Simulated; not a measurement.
```xyz
16
Lattice="0.0645 5.7505 0.0297 -3.2508 0.0414 -0.0077 -0.0381 -0.0961 18.0665" Properties=species:S:1:pos:R:3 pbc="T T T"
Al   -0.0130    2.0677   17.6468
Al   -1.6061    4.9637   17.6578
In   -1.6178    1.1998    2.3583
In    0.0398    4.0543    2.3771
In   -1.6296    1.1619    8.6392
In   -3.2227    4.0579    8.6501
In   -1.6438    1.1377   14.8380
In    0.0139    3.9923   14.8567
Sb   -1.6248    1.1851    5.5511
Sb    0.0328    4.0396    5.5698
Sb   -1.6413    1.1489   11.9307
Sb    0.0164    4.0035   11.9494
N    -1.6134    1.2137    0.0970
N     0.0443    4.0682    0.1157
N    -3.2589    2.1329   15.7501
N    -1.6012    4.9874   15.7688
```

Space group Cm; a generated structure, not necessarily the stable one; computed pressure about −2 GPa in this cell.

Method: DFT r2SCAN, scalar-relativistic, plane waves, PAW.

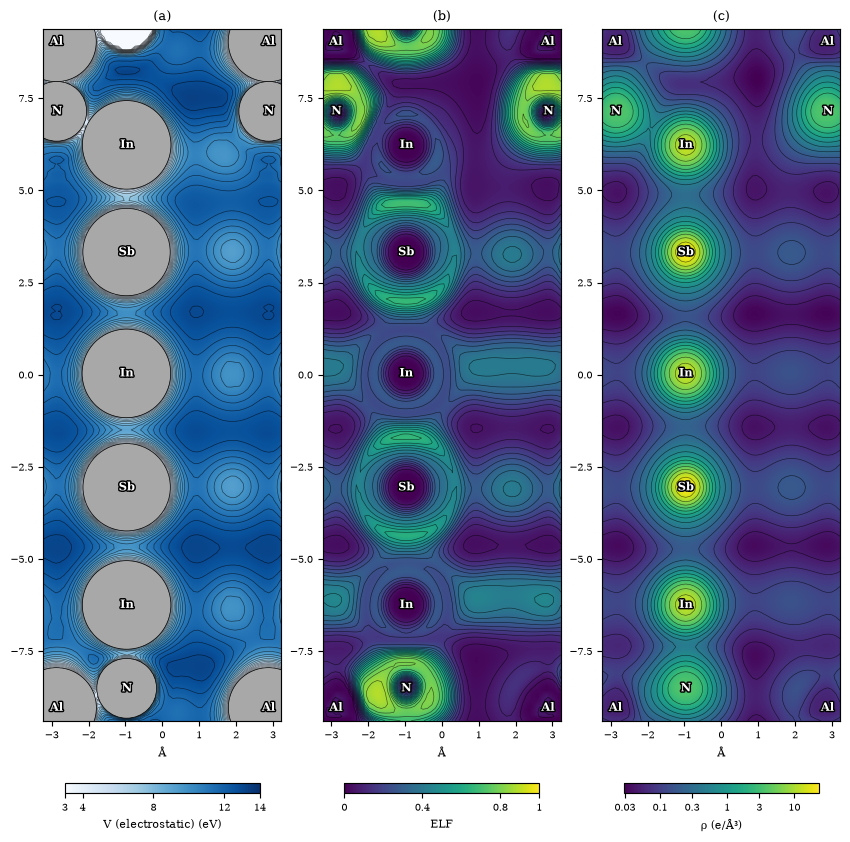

AlIn$_{3}$Sb$_{2}$N$_{2}$. (a) electrostatic potential energy of an electron; (b) electron localisation function; (c) valence pseudo-density on the (010) plane of the conventional cell. Grey discs cover the atomic cores in the potential map.

The density is the valence pseudo-density of a PAW calculation; it isn't the true density close to the nuclei.

> Describe what can be read from this map.

The plane passes through Al, In, Sb and N nuclei.
Al–N (1.89 Å): ρ is about 0.68 e/Å³ halfway; the ELF peaks at about 0.90 between the atoms.
In–N (2.10 Å): the density is about 0.64 e/Å³ at the midpoint; the ELF peaks at about 0.85 in the valence shell of N, 0.7 Å from its nucleus, and is about 0.25 at the midpoint (no shared electron pair shows on this line).
In–Sb (2.91 Å): ρ at the midpoint is about 0.32 e/Å³; the ELF peaks at about 0.70 between the atoms.
Al–N (1.98 Å): ρ at the midpoint is about 0.6 e/Å³; the ELF peaks at about 0.90 between the atoms.
In–N (2.26 Å): ρ is about 0.47 e/Å³ halfway; the ELF peaks at about 0.80 in the valence shell of N, 0.7 Å from its nucleus, and is about 0.25 at the midpoint: no localised pair shows between them.
Between the atoms the lowest density in this plane is 0.03 e/Å³.
Outside the cores the potential energy rises away from the atoms and is highest about 1.8 Å from the nearest atoms; its zero is arbitrary.

Run time: the r2SCAN single point behind this (8 atoms in its input) needed 8.3 min of wall time on one thread of Intel Xeon 6975P-C (Granite Rapids), with a peak memory of 2.4 GiB. Command: `dft run input.yaml --threads 1 --pin off --max-ram 2560MiB --backend cpu --events-out ev --progress --plain --runs-dir out`. The host was shared, and the program was a development build.
